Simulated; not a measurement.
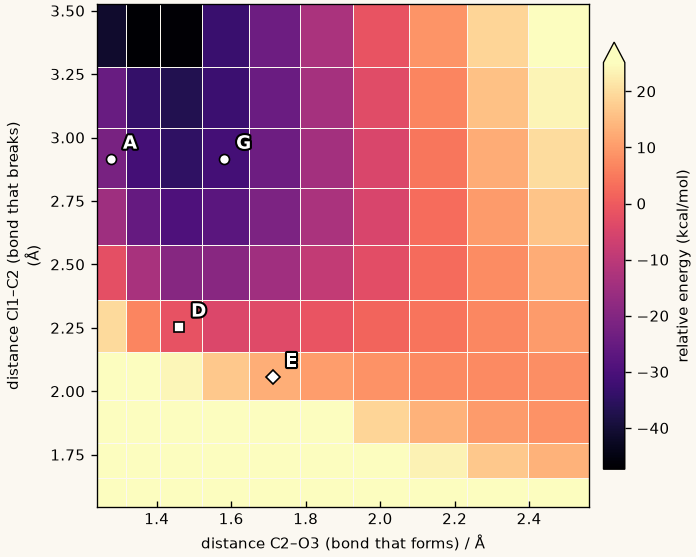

The reacting system CH4ClO (fragments CH₃Cl + HO where the first distance is long, Cl + CH₄O where the second is long), charge −1. Coordinates scanned: (1) distance C2–O3 (bond that forms); (2) distance Cl1–C2 (bond that breaks). Relaxed at each point: all other coordinates. The scan uses a 10 × 10 grid. Points are written as (first, second). Energies are in kcal/mol, from a guessed transition structure relaxed with its forming and breaking bonds held. Energies and slopes of some neighbouring points disagree (a jump in structure or state, or too coarse a mesh). The reference is spin-restricted, so regions where a bond is pulled apart into radicals lie too high. These are results of RKS B3LYP-D4/def2-SVPD, not measurements.

Drawn: one coloured cell a grid point, one colour for all values above the top of the scale, lettered points.

Question: Is A the lowest point of the computed grid?

Answer: No. A lies 25 kcal/mol above the lowest grid point, which is at (1.355 Å, 3.402 Å).

Question: Rank the lettered points by energy, lowest first.

Answer: G (−31 kcal/mol), A (−22 kcal/mol), D (−1.9 kcal/mol), E (13 kcal/mol).

Timing: the run behind this (7 atoms in its input) took 19 min of wall time on one thread of Intel Xeon Platinum 8259CL (Skylake/Cascade Lake). Command: `dft run input.yaml --threads 1 --pin off --max-ram 2560MiB --backend cpu --events-out ev --progress --plain --runs-dir out`. The host was shared, so the time is rough. The program was a development build.
